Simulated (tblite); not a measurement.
# C$_{5}$H$_{9}$NOSi: geometry relaxation (part 1 of 2)

- system: C$_{5}$H$_{9}$NOSi
- method: GFN2-xTB geometry optimisation, gas phase (tblite 0.8.0)

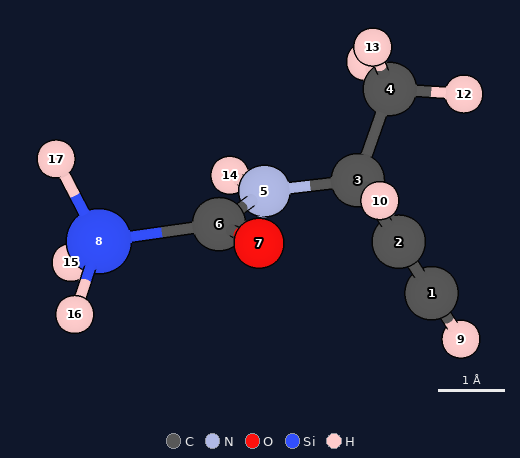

*The structure as given in the input (ball-and-stick view, seen at a tilt; atoms are numbered from 1 in the order of the input).*

Bond lengths as drawn: C–C 1.19 to 1.50 Å, C–H 1.07 to 1.13 Å, C–N 1.43 to 1.44 Å, C–O 1.26 Å, C–Si 1.85 Å, H–N 1.06 Å and H–Si 1.46 to 1.48 Å.

The input:
```
{"job": {"kind": "relax", "xc": "GFN2-xTB", "basis": "xTB"}, "charge": 0, "multiplicity": 1}
C     -2.461300     1.958000    -0.090100
C     -1.836900     0.949300     0.014500
C     -1.044400    -0.283200     0.188700
C     -1.724200    -1.410800    -0.530100
N      0.282500     0.006500    -0.284400
C      1.332700    -0.035400     0.682900
O      1.106600    -0.306400     1.892900
Si     3.085200     0.316900     0.208000
H     -3.025000     2.863000    -0.193400
H     -1.029000    -0.491900     1.270000
H     -1.704000    -1.311700    -1.639600
H     -2.812100    -1.370400    -0.215200
H     -1.273000    -2.362100    -0.177900
H      0.489300     0.236800    -1.299900
H      3.099900     1.265200    -0.924200
H      3.807000     0.917500     1.338600
H      3.699600    -0.929300    -0.250600
```

The first line tells a small driver script what to run in tblite; the rest is the geometry in Å.

Run as:
```bash
OMP_NUM_THREADS=1 python <driver script> task.json out
```

Log:
```
step      E/eV     max force
  0    -650.92118    2.959
  1    -651.17314    3.230
  2    -651.20175    4.678
  3    -651.30954    1.429
  4    -651.34068    0.606
  5    -651.35605    0.275
  6    -651.36383    0.199
  7    -651.36899    0.273
  8    -651.37700    0.235
  9    -651.38030    0.130
 10    -651.38232    0.120
 11    -651.38431    0.126
 12    -651.38696    0.140
 13    -651.38934    0.102
 14    -651.39119    0.105
 15    -651.39299    0.116
 16    -651.39553    0.184
 17    -651.39869    0.208
 18    -651.40137    0.145
 19    -651.40313    0.094
 20    -651.40471    0.109
 21    -651.40656    0.130
 22    -651.40858    0.150
 23    -651.41031    0.114
 24    -651.41159    0.091
 25    -651.41273    0.089
 26    -651.41400    0.097
 27    -651.41532    0.097
 28    -651.41658    0.086
 29    -651.41773    0.076
 30    -651.41867    0.072
 31    -651.41929    0.051
 32    -651.41967    0.044
 33    -651.41998    0.043
 34    -651.42029    0.040
 35    -651.42062    0.043
 36    -651.42093    0.045
 37    -651.42119    0.042
 38    -651.42140    0.036
 39    -651.42154    0.026
 40    -651.42163    0.027
 41    -651.42172    0.026
 42    -651.42184    0.034
 43    -651.42196    0.031
 44    -651.42206    0.018
 45    -651.42212    0.019
 46    -651.42219    0.019
 47    -651.42226    0.023
 48    -651.42233    0.019
 49    -651.42238    0.015
 50    -651.42242    0.015
 51    -651.42246    0.018
 52    -651.42251    0.017
 53    -651.42256    0.015
 54    -651.42262    0.024
 55    -651.42269    0.032
 56    -651.42278    0.033
 57    -651.42291    0.036
 58    -651.42305    0.028
 59    -651.42317    0.025
 60    -651.42328    0.026
 61    -651.42342    0.032
 62    -651.42359    0.039
 63    -651.42375    0.030
 64    -651.42386    0.026
 65    -651.42394    0.020
 66    -651.42400    0.018
 67    -651.42407    0.023
 68    -651.42415    0.028
 69    -651.42423    0.026
 70    -651.42431    0.024
 71    -651.42442    0.034
 72    -651.42454    0.033
 73    -651.42462    0.018
 74    -651.42467    0.013
 75    -651.42470    0.012
 76    -651.42473    0.020
 77    -651.42479    0.024
 78    -651.42486    0.019
 79    -651.42491    0.016
 80    -651.42495    0.016
 81    -651.42499    0.018
 82    -651.42505    0.020
 83    -651.42510    0.019
 84    -651.42514    0.013
 85    -651.42516    0.014
 86    -651.42518    0.014
 87    -651.42521    0.012
 88    -651.42523    0.012
 89    -651.42525    0.009
```

Trajectory as extended XYZ (Å, eV, eV/Å), 13 of the 90 frames kept, from step=0 to step=89:
```
17
Properties=species:S:1:pos:R:3:forces:R:3 step=0 energy=-650.92118
C    -2.4613    1.9580   -0.0901   -0.7110   1.1850  -0.1710
C    -1.8369    0.9493    0.0145    0.3230  -0.7130   0.2540
C    -1.0444   -0.2832    0.1887   -0.7330   1.4910  -0.4050
C    -1.7242   -1.4108   -0.5301   -1.2680  -0.9080  -0.0930
N     0.2825    0.0065   -0.2844    2.6960  -0.1880   1.0900
C     1.3327   -0.0354    0.6829   -2.7770  -0.4810   0.9020
O     1.1066   -0.3064    1.8929    0.1150   0.5020  -2.7720
Si    3.0852    0.3169    0.2080    1.2810   0.5430  -0.4820
H    -3.0250    2.8630   -0.1934    0.4050  -0.6540   0.0520
H    -1.0290   -0.4919    1.2700    0.4200   0.0230  -0.1950
H    -1.7040   -1.3117   -1.6396    0.1860  -0.1380   0.8550
H    -2.8121   -1.3704   -0.2152    1.1210  -0.3470  -0.4020
H    -1.2730   -2.3621   -0.1779   -0.4080   0.4400  -0.5860
H     0.4893    0.2368   -1.2999   -0.4480  -0.4430   1.9620
H     3.0999    1.2652   -0.9242   -0.0560  -0.0900   0.0660
H     3.8070    0.9175    1.3386   -0.1560  -0.1720  -0.1330
H     3.6996   -0.9293   -0.2506    0.0090  -0.0510   0.0580
17
Properties=species:S:1:pos:R:3:forces:R:3 step=7 energy=-651.36899
C    -2.4694    1.9783   -0.0989   -0.0700   0.1510  -0.0460
C    -1.8428    0.9676    0.0190    0.0560  -0.0070   0.0020
C    -1.0651   -0.2456    0.1799   -0.0150   0.0000   0.0470
C    -1.7445   -1.4140   -0.5253   -0.0470  -0.0680  -0.0530
N     0.3123   -0.0292   -0.2319   -0.0320  -0.0370  -0.1170
C     1.3091   -0.0321    0.6752    0.0080  -0.0840   0.2600
O     1.0806   -0.3053    1.8451    0.1280   0.0020   0.1170
Si    3.1212    0.3357    0.1778   -0.0740   0.0090  -0.0480
H    -3.0261    2.8605   -0.1949   -0.0380   0.0460  -0.0200
H    -0.9970   -0.4778    1.2475   -0.0080   0.0390   0.1760
H    -1.6891   -1.3238   -1.6071    0.0420   0.0540  -0.0380
H    -2.7909   -1.4110   -0.2327   -0.0600  -0.1120  -0.0330
H    -1.2944   -2.3540   -0.2198    0.0420  -0.0300  -0.0450
H     0.4843    0.2185   -1.1910    0.0480   0.0470  -0.0740
H     3.0997    1.2754   -0.9432    0.0120   0.0380  -0.0930
H     3.7989    0.9048    1.3366   -0.0270  -0.0460  -0.0340
H     3.7063   -0.9358   -0.2461    0.0350  -0.0010   0.0010
17
Properties=species:S:1:pos:R:3:forces:R:3 step=15 energy=-651.39299
C    -2.4659    1.9939   -0.1163   -0.0260   0.0330  -0.0130
C    -1.8410    0.9826    0.0180   -0.0180  -0.0200  -0.0270
C    -1.0809   -0.2427    0.2009   -0.0180  -0.0110   0.0310
C    -1.7430   -1.4145   -0.5275   -0.0010  -0.0110  -0.0440
N     0.3078   -0.0542   -0.1977   -0.0190   0.0270  -0.0120
C     1.3098   -0.0512    0.7070    0.0050   0.0080   0.1070
O     1.1151   -0.3106    1.8843   -0.0200  -0.0320   0.0170
Si    3.0985    0.3346    0.1490    0.0550  -0.0060   0.0110
H    -3.0312    2.8722   -0.2133    0.0160   0.0180  -0.0330
H    -1.0288   -0.4500    1.2764   -0.0340  -0.0590   0.0830
H    -1.6738   -1.2836   -1.6052    0.0390   0.0130  -0.0340
H    -2.7969   -1.4699   -0.2637    0.0280   0.0280   0.0520
H    -1.2664   -2.3517   -0.2500    0.0450   0.0320  -0.0260
H     0.4986    0.2238   -1.1468   -0.0490  -0.0050  -0.0340
H     3.0926    1.2703   -0.9765   -0.0580   0.0150  -0.0600
H     3.7817    0.8856    1.3063    0.0360   0.0620   0.0500
H     3.7170   -0.9226   -0.2548    0.0190  -0.0920  -0.0680
17
Properties=species:S:1:pos:R:3:forces:R:3 step=22 energy=-651.40858
C    -2.4648    2.0028   -0.1391    0.0280  -0.0450  -0.0050
C    -1.8575    0.9830    0.0189    0.0140   0.0250   0.0520
C    -1.0964   -0.2403    0.2349   -0.0320   0.0150   0.0090
C    -1.7201   -1.4058   -0.5396    0.0390   0.0470   0.0340
N     0.3003   -0.0404   -0.1402   -0.0670   0.0120   0.0580
C     1.3177   -0.0657    0.7526   -0.0950   0.0270  -0.1130
O     1.1366   -0.3340    1.9282   -0.0190  -0.0280   0.0130
Si    3.0953    0.3191    0.1371   -0.0050  -0.0290  -0.0040
H    -3.0141    2.8887   -0.2634    0.0170  -0.0190  -0.0300
H    -1.0970   -0.4628    1.3121    0.0740   0.0090  -0.0680
H    -1.6464   -1.2283   -1.6112   -0.0240  -0.0050   0.0020
H    -2.7705   -1.5013   -0.2706    0.0550  -0.0210  -0.0240
H    -1.2022   -2.3305   -0.2963   -0.0120   0.0000  -0.0160
H     0.4706    0.2185   -1.1007    0.0560  -0.0020   0.0770
H     3.0362    1.2364   -1.0067   -0.0500  -0.0010   0.0070
H     3.7876    0.9043    1.2759    0.0480   0.0070  -0.0210
H     3.7177   -0.9319   -0.3019   -0.0290   0.0070   0.0280
17
Properties=species:S:1:pos:R:3:forces:R:3 step=30 energy=-651.41867
C    -2.4600    2.0052   -0.1630    0.0180  -0.0210   0.0060
C    -1.8709    0.9861    0.0556   -0.0050  -0.0200  -0.0320
C    -1.1066   -0.2358    0.2617    0.0260   0.0190  -0.0110
C    -1.6970   -1.3945   -0.5489    0.0120   0.0310   0.0510
N     0.2871   -0.0053   -0.0994    0.0280  -0.0370   0.0310
C     1.3067   -0.0722    0.7850    0.0060  -0.0060  -0.0440
O     1.1342   -0.3685    1.9550   -0.0350  -0.0090   0.0270
Si    3.0727    0.3064    0.1341    0.0340   0.0000  -0.0220
H    -2.9924    2.8949   -0.3256   -0.0010  -0.0140   0.0040
H    -1.0969   -0.4809    1.3337   -0.0070   0.0040  -0.0720
H    -1.6380   -1.1838   -1.6164    0.0030   0.0100   0.0430
H    -2.7408   -1.5373   -0.2811    0.0000  -0.0020  -0.0010
H    -1.1499   -2.3099   -0.3351    0.0040   0.0070  -0.0230
H     0.4799    0.2294   -1.0608   -0.0300   0.0350   0.0270
H     2.9511    1.2077   -1.0180   -0.0160   0.0020  -0.0040
H     3.8229    0.9156    1.2235    0.0030  -0.0060  -0.0090
H     3.6910   -0.9450   -0.3103   -0.0400   0.0090   0.0290
17
Properties=species:S:1:pos:R:3:forces:R:3 step=37 energy=-651.42119
C    -2.4539    2.0031   -0.1712   -0.0030  -0.0030  -0.0070
C    -1.8691    0.9830    0.0516    0.0050   0.0010   0.0050
C    -1.1044   -0.2352    0.2668    0.0120   0.0000   0.0070
C    -1.6882   -1.3907   -0.5471   -0.0030  -0.0010  -0.0090
N     0.2892   -0.0074   -0.0886    0.0140  -0.0010   0.0160
C     1.3058   -0.0783    0.7983    0.0170   0.0320  -0.0210
O     1.1300   -0.3819    1.9661   -0.0100  -0.0110  -0.0140
Si    3.0649    0.3055    0.1311    0.0220  -0.0100  -0.0020
H    -2.9880    2.8894   -0.3429   -0.0100   0.0080   0.0020
H    -1.1007   -0.4834    1.3356   -0.0080   0.0120   0.0100
H    -1.6352   -1.1607   -1.6092   -0.0080  -0.0140  -0.0370
H    -2.7291   -1.5480   -0.2791   -0.0140  -0.0080   0.0170
H    -1.1285   -2.3017   -0.3519    0.0030  -0.0140  -0.0030
H     0.4767    0.2562   -1.0435    0.0020   0.0170   0.0270
H     2.9170    1.1998   -1.0255    0.0070  -0.0200   0.0190
H     3.8381    0.9180    1.2027   -0.0100   0.0030  -0.0110
H     3.6684   -0.9556   -0.3032   -0.0160   0.0090   0.0010
17
Properties=species:S:1:pos:R:3:forces:R:3 step=44 energy=-651.42206
C    -2.4536    2.0008   -0.1768   -0.0110   0.0120   0.0000
C    -1.8661    0.9832    0.0503   -0.0080  -0.0070  -0.0110
C    -1.1024   -0.2351    0.2667    0.0000   0.0010  -0.0040
C    -1.6862   -1.3909   -0.5489   -0.0020  -0.0100  -0.0040
N     0.2919   -0.0058   -0.0846   -0.0020   0.0150  -0.0020
C     1.3077   -0.0746    0.8028    0.0030  -0.0160   0.0060
O     1.1312   -0.3896    1.9675    0.0030   0.0020  -0.0010
Si    3.0663    0.3027    0.1325   -0.0100  -0.0020   0.0050
H    -2.9901    2.8861   -0.3459   -0.0070   0.0080  -0.0030
H    -1.1046   -0.4794    1.3365    0.0080  -0.0160   0.0010
H    -1.6417   -1.1623   -1.6124   -0.0060   0.0090  -0.0030
H    -2.7245   -1.5538   -0.2727   -0.0080   0.0020   0.0070
H    -1.1233   -2.3017   -0.3607    0.0130  -0.0040   0.0120
H     0.4780    0.2813   -1.0326    0.0030   0.0100   0.0040
H     2.9110    1.1915   -1.0253    0.0140   0.0020  -0.0110
H     3.8437    0.9230    1.1953    0.0040  -0.0020   0.0020
H     3.6556   -0.9636   -0.3016    0.0060  -0.0030   0.0020
```

Cost: the GFN2-xTB geometry optimisation behind this (17 atoms in its input) took 0.97 s on one thread of Arm Neoverse N1, with a peak memory of 0.18 GiB. The host was shared, so the time is rough.
